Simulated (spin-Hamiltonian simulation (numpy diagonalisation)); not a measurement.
# Repolarisation of muonium with an anisotropic coupling

Computed from the exact levels of a muon and an electron spin that couple to one another. The muon's hyperfine coupling is 1.45 MHz along its axis and 0.820 MHz across it; the field makes 54.7° with the axis. In the right-hand plot larger points have a larger amplitude, and those under 0.02 are left out.

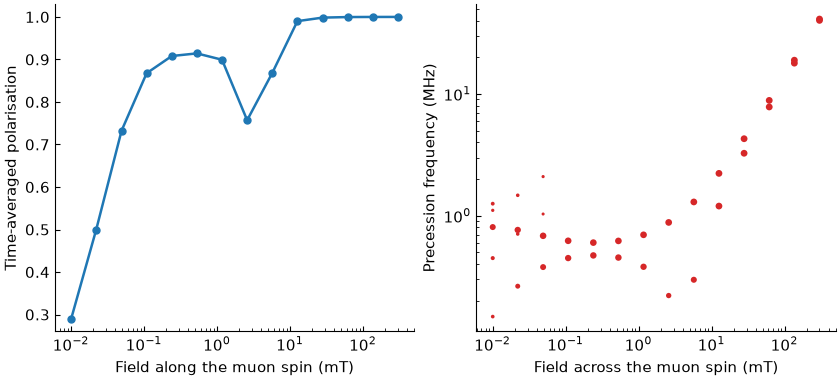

At the lowest field the muon keeps 29 % of its polarisation on average; at 300 mT along its spin it keeps 100 %. The field decouples it from the electron. At 300 mT across the spin two frequencies remain, 40.147 and 41.177 MHz. Their difference, 1.030 MHz, is the coupling for this field direction, |A∥ cos²θ + A⊥ sin²θ|.
